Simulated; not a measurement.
# Geometry relaxation of BH$_{2}$O$_{2}$ (charge −1)

The run: geometry relaxation of BH$_{2}$O$_{2}$, charge −1. Method and program: RKS BHLYP/6-31G*.

It belongs to a series of runs on one base structure; here: end point A relaxed.

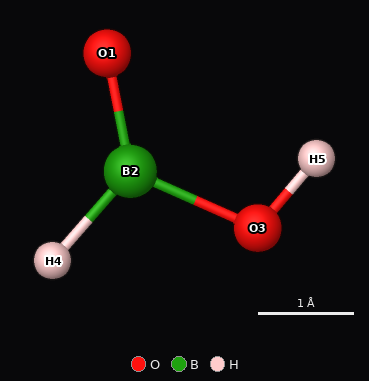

Fig. 1: The starting structure (ball-and-stick view, seen on its broad side; atoms are numbered from 1 in the order of the input). Bond lengths as drawn: B–H 1.25 Å, B–O 1.27 to 1.47 Å and H–O 0.96 Å.

## Input file
```yaml
crystal:
  periodic: [false, false, false]
  atoms:
    - { symbol: O, position_ang: [-0.12912, -1.41299, -0.30051] }
    - { symbol: B, position_ang: [-0.3618, -0.17081, -0.20358] }
    - { symbol: O, position_ang: [0.54587, 0.81275, 0.40089] }
    - { symbol: H, position_ang: [-1.37368, 0.44828, -0.58311] }
    - { symbol: H, position_ang: [1.31873, 0.32276, 0.68631] }
total_charge: -1
basis:
  gaussian: { orbitals: "6-31G*" }
hamiltonian:
  xc: bhlyp
relax:
  f_tol: 0.02
  max_steps: 50
```

Machine: 1 thread of Arm Neoverse V1, 24 GiB of memory available, shared host.

Command:
```bash
dft run input.yaml --threads 1 --pin off --max-ram 2048MiB --backend cpu --events-out ev --progress --plain --runs-dir out
```

## What the program printed
```
Error: YAML parse error: error: line 13 column 7: hamiltonian.xc: unknown variant `bhlyp`, expected one of `lda`, `lda-pw`, `pw92`, `pbe`, `pbesol`, `rpbe`, `revpbe`, `blyp`, `pbe0`, `revpbe0`, `b3lyp`, `b3lyp5`, `hse06`, `wpbeh`, `hiss`, `lc_wpbe`, `cam_b3lyp`, `hf`, `r2scan`, `r2scanh`, `r2scan0`, `r2scan50`
  --> <input>:13:7
   |
11 |   gaussian: { orbitals: "6-31G*" }
12 | hamiltonian:
13 |   xc: bhlyp
   |       ^ hamiltonian.xc: unknown variant `bhlyp`, expected one of `lda`, `lda-pw`, `pw92`, `pbe`, `pbesol`, `rpbe`, `revpbe`, `blyp`, `pbe0`, `revpbe0`, `b3lyp`, `b3lyp5`, `hse06`, `wpbeh`, `hiss`, `lc_wpbe`, `cam_b3lyp`, `hf`, `r2scan`, `r2scanh`, `r2scan0`, `r2scan50`
14 | relax:
15 |   f_tol: 0.02
   |
```

## What the run reported

- outcome: refused by the program

## What went wrong

The program refused the input: “YAML parse error: error: line 13 column 7: hamiltonian.xc: unknown variant `bhlyp`, expected one of `lda`, `lda-pw`, `pw92`, `pbe`, `pbesol`, `rpbe`, `revpbe`, `blyp`, `pbe0`, `revpbe0`, `b3lyp`, `b3lyp5`, `hse06`, `wpbeh`, `hiss`, `lc_wpbe`, `cam_b3lyp`, `hf`, `r2scan`, `r2scanh`, `r2scan0`, `r2scan50` --> …”

Cost: the BHLYP/6-31G* relaxation behind this (5 atoms in its input) lasted 0.01 s of wall time on one thread of Arm Neoverse V1. The machine was shared with other jobs. The program was a development build.
